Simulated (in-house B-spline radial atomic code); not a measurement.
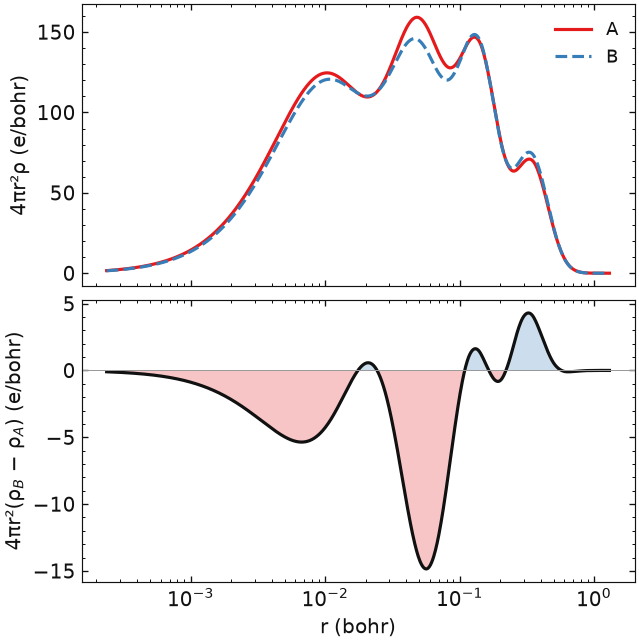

The polonium ion Po³⁸⁺ was computed in two configurations: [Ar] 3d10 4s2 4p5 4d10 4f1 (4p1/2: 2, 4p3/2: 3, 4f5/2: 0.4286, 4f7/2: 0.5714); [He] 2s1 2p6 3s2 3p6 3d10 4s2 4p6 4d10 4f1 (open shells shared over both j by 2j + 1). Method: Dirac-Hartree-Fock, average of configuration, Fermi nucleus, basis-set limit; computed with an in-house B-spline radial code.

The plot shows both radial densities and the radial density of run B less that of run A; on the logarithmic r axis, areas aren't charges.

Assign A and B and describe the change of the density.

A is [Ar] 3d10 4s2 4p5 4d10 4f1 (4p1/2: 2, 4p3/2: 3, 4f5/2: 0.4286, 4f7/2: 0.5714); B is [He] 2s1 2p6 3s2 3p6 3d10 4s2 4p6 4d10 4f1 (open shells shared over both j by 2j + 1). B holds 0.79 electrons more than A where the difference is positive (most at r = 0.32 bohr) and 0.79 electrons fewer where it is negative (most at r = 0.056 bohr), with no net change. The energy of B less that of A is 16.48 keV.

Of two timed runs behind this, the shorter needed 0.71 s of wall time and the longer 0.73 s, on one thread (processor not recorded).
